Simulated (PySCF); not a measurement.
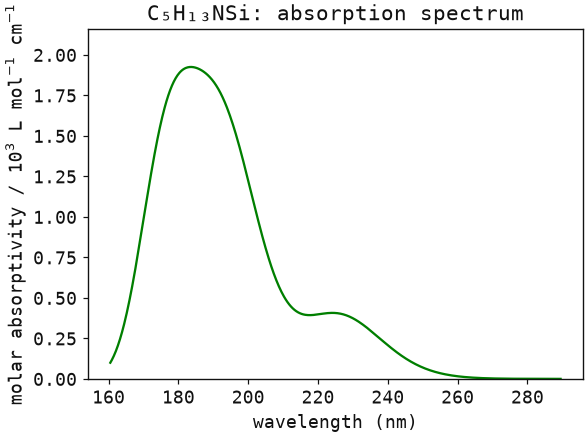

Computed absorption of C₅H₁₃NSi, SMILES C[C@H]1C[C@@H](N[SiH3])C1. Vertical TDDFT excitations, B3LYP/def2-SVPD, PySCF 2.14.0, at a GFN2-xTB geometry (no frequency check), gas phase. The lowest 8 singlet states are shown; each is broadened by a Gaussian of 1/e half-width 0.40 eV.

**Which of the computed transitions is the brightest, and what character does the calculation give it?**

S6 at 6.90 eV (180 nm), f = 0.023, mainly HOMO → LUMO+5 (67 %).

**Does any vertical transition fall in the visible?**

No singlet lies below 3.1 eV (beyond 400 nm), so at this level no vertical transition falls in the visible.

**Where is the lowest singlet, and is it bright?**

S1 lies at 5.48 eV (226 nm) with f = 0.010, mainly HOMO → LUMO (98 %); it is weak.

Caveats: states above the negative HOMO energy depend on the basis; the tight-binding geometry is rougher than a DFT one and adds to the error; one conformer of a flexible molecule; core orbitals are frozen in the response.

Time and hardware: the TDDFT B3LYP/def2-SVPD run behind this (20 atoms in its input) took 72 s of wall time on one thread of Arm Neoverse V1, with a peak memory of 1 GiB. The host was shared with other jobs.
